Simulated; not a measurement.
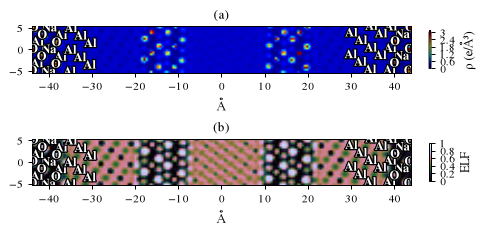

Figure 1: NaAl5O2. (a) valence charge density (pseudo); (b) electron localisation function on the (111) plane of the conventional cell.

Space group R-3m (the run itself found C2/m); a generated structure, not necessarily the stable one; computed pressure about −4 GPa in this cell.

Level of theory: DFT r2SCAN, scalar-relativistic, plane waves, PAW.

Question: What does the map show?

Answer: Atoms in the plane: Na, Al and O.
Atoms just off the plane (Na, 0.4 Å away, Al, 0.3 Å away and O, 0.4 Å away) can leave unmarked features too.
Al–O (1.95 Å): the density is about 0.54 e/Å³ at the midpoint; the ELF peaks at about 0.85 in the valence shell of O, 0.7 Å from its nucleus, and is about 0.80 at the midpoint.
Na–O (2.36 Å): ρ at the midpoint is about 0.17 e/Å³; the ELF peaks at about 0.85 in the valence shell of O, 0.6 Å from its nucleus, and is about 0.15 at the midpoint (no shared electron pair shows on this line).
Between the atoms the lowest density in this plane is 0.03 e/Å³.
The features right at Na lie inside the PAW spheres, where the map follows smoothed inner orbitals and isn't to be read closely.

The r2SCAN single point behind this (16 atoms in its input) needed 2.4 min of wall time on one thread of Intel Xeon 6975P-C (Granite Rapids), with a peak memory of 1.9 GiB. The command was `dft run input.yaml --threads 1 --pin off --max-ram 2560MiB --backend cpu --events-out ev --progress --plain --runs-dir out`. The host was shared, and the program was a development build.
